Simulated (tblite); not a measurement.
**Run report: C$_{2}$H$_{6}$AlN, energy and gradient calculation**

C$_{2}$H$_{6}$AlN, computed with GFN1-xTB, U-SCC (tblite 0.8.0).

A bond length was changed on purpose from its optimised value.

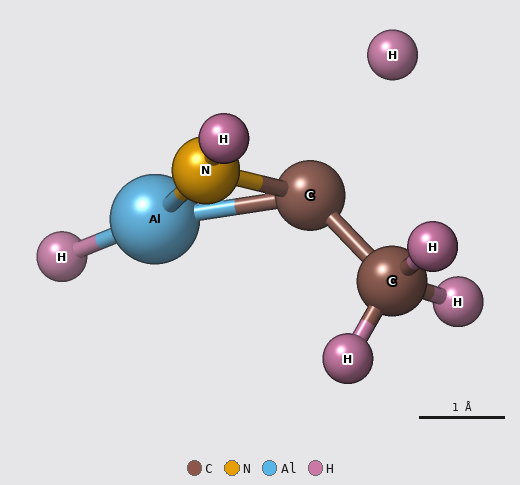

**Figure 1.** The input geometry (ball-and-stick view, seen at a tilt). Sticks mark near contacts.

Input file (script.py):
```python
"""GFN1-xTB energy and gradient with ASE"""
import json
import numpy as np
from ase import Atoms
from ase.units import Bohr
from tblite.ase import TBLite
from ase.units import Hartree
from ase.units import Debye

atoms = Atoms(["C", "C", "N", "Al", "H", "H", "H", "H", "H", "H"], positions=Bohr * np.array([
    [-1.607273, 2.575200, -0.038091],
    [0.503174, 0.641348, -0.172583],
    [2.148407, 0.529193, 2.287009],
    [4.137136, 1.209098, -0.252178],
    [-2.572866, 2.707027, -1.848695],
    [-2.994124, 2.031129, 1.387348],
    [-0.865706, 4.428681, 0.456242],
    [-0.929103, -2.703215, -0.984642],
    [1.224010, 0.090191, 3.902800],
    [6.685299, 1.869255, -1.489080],
]))
start = atoms.get_positions()

atoms.calc = TBLite(method="GFN1-xTB", accuracy=0.1, spin_polarization=1.0, verbosity=0)
print(f"Energy: {atoms.get_potential_energy() / Hartree:.6f} Eh")
print(f"Dipole: {np.linalg.norm(atoms.get_dipole_moment()) / Debye:.4f} D")
print("Charges:", np.round(atoms.get_charges(), 4))
print("Forces (eV/angstrom):")
for a, F in zip(atoms, atoms.get_forces()):
    print(f"{a.symbol:<2} {F[0]:11.6f} {F[1]:11.6f} {F[2]:11.6f}")
json.dump(dict(energy=atoms.get_potential_energy(), forces=atoms.get_forces().tolist(), dipole=atoms.get_dipole_moment().tolist(), charges=atoms.get_charges().tolist(),
               symbols=atoms.get_chemical_symbols(), start=start.tolist(), final=atoms.positions.tolist()), open("results.json", "w"))
```

Machine: 1 thread of Intel Xeon @ 2.50GHz (Skylake/Cascade Lake), 189 GiB of memory available, shared host.

Run as:
```bash
python script.py
```

The program's output:
```
Energy: -11.756339 Eh
Dipole: 3.2773 D
Charges: [-0.0752  0.0362 -0.4993  0.4172  0.0278  0.0341  0.0356 -0.131   0.2125
 -0.0578]
Forces (eV/angstrom):
C    -0.426903   -0.800656    0.192712
C     1.263134   -1.239148    0.550964
N    -1.062095   -0.274787   -0.384483
Al   -0.577108   -0.348194   -1.386808
H    -0.045755    0.011708   -0.149276
H    -0.108779    0.079284    0.078152
H     0.137529    0.039267    0.026750
H     0.947207    2.398983    0.598914
H    -0.173972    0.140717    0.056252
H     0.046744   -0.007173    0.416823
```

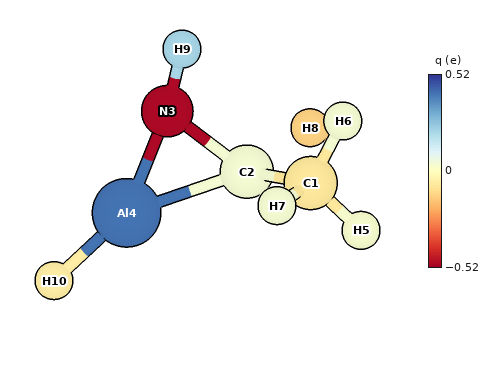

**Figure 2.** Mulliken charges, as the colour of each atom (ball-and-stick view, seen at a tilt; atoms are numbered from 1 in the order of the input). By element: C −0.08 to +0.04, N −0.50, Al +0.42 and H −0.13 to +0.21 e.

Summary:

| quantity | value |
| --- | --- |
| outcome | converged |
| total energy | −11.756339 hartree |
| largest force | 2.648 eV/Å |
| dipole moment | 3.28 D |
| wall time | 0.72 s |
| peak memory | 0.067 GiB |
